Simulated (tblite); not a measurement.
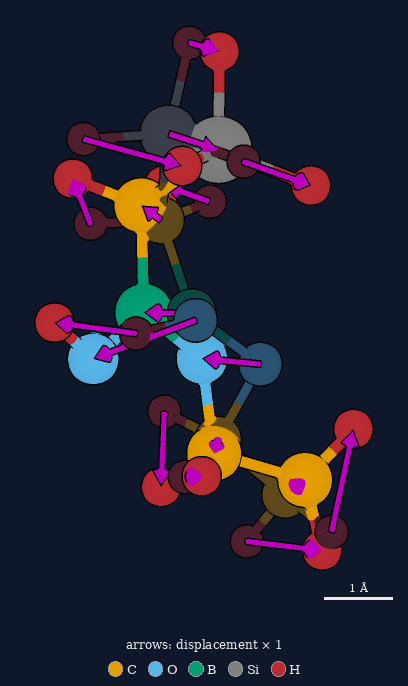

A relaxation of C3H10BO2Si (multiplicity 2). The starting structure is drawn faded, the final one solid; purple arrows show the displacements, at their true length. The two geometries are superimposed by the best rigid fit.

A ball-and-stick model, seen from a free direction.

Level of theory: GFN2-xTB geometry optimisation, gas phase in tblite 0.8.0. 

Q: What happened in the run?

A: The largest move after the best rigid fit is that of an O atom, 1.87 Å. By element the largest moves are O 1.87 Å, H 1.63 Å, B 0.82 Å, Si 0.78 Å, C 0.61 Å. Near-neighbour distances that change, for instance: B–O 1.453 → 1.349 Å, B–O 1.469 → 1.368 Å, C–Si 1.859 → 1.901 Å, C–H 1.112 → 1.070 Å. Bond angles that change, for instance: C–O–B 108.0° → 123.0°, C–C–H 107.9° → 119.5°, C–C–H 111.2° → 120.0°. Among other motions, groups turn about C–O by about 25°, C–Si by about 20°. Over 172 geometry steps the energy falls by 201.0 kJ/mol. The run took 1.1 s on 1 thread of Arm Neoverse V1, with other jobs on the host.
